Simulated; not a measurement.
# What passes: Nb chain with one Sn atom in line

The transmission of a Nb chain with one Sn atom in line, at zero bias (PBE). The grey steps count the channels that the perfect lead has open at each energy, the most that could pass. The atoms stand where they were built, without relaxation. Spin–orbit coupling is left out. Both spins are treated alike.

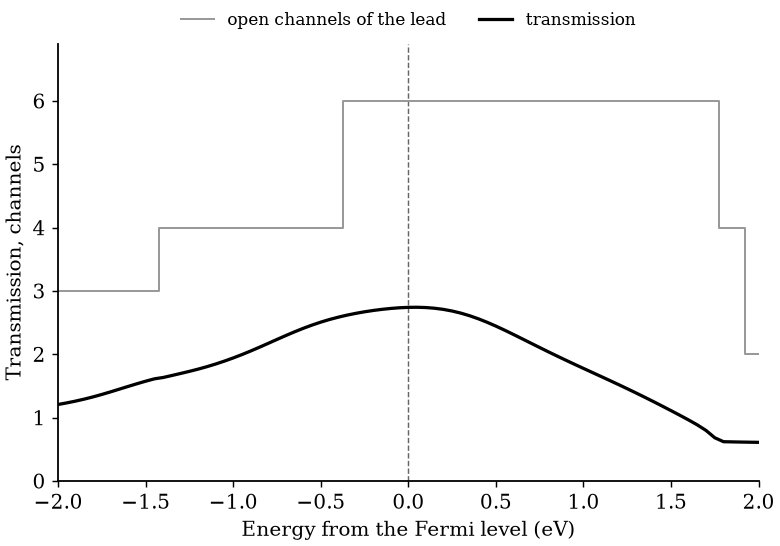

At the Fermi level the lead offers six channels for each spin, of which 2.74 get through. That makes a conductance of 2.74 G₀ (G₀ = 2e²/h). The leads are straight, evenly spaced chains, which a free chain of such atoms needn't be.

Unless a measurement is named, the values are calculated.

Run time: 26 min on 2 threads of Arm Neoverse V2, shared host (SCF and transmission, PBE, Nb14Sn, 15 atoms, k-mesh 1×1×2, cutoff 420 eV).
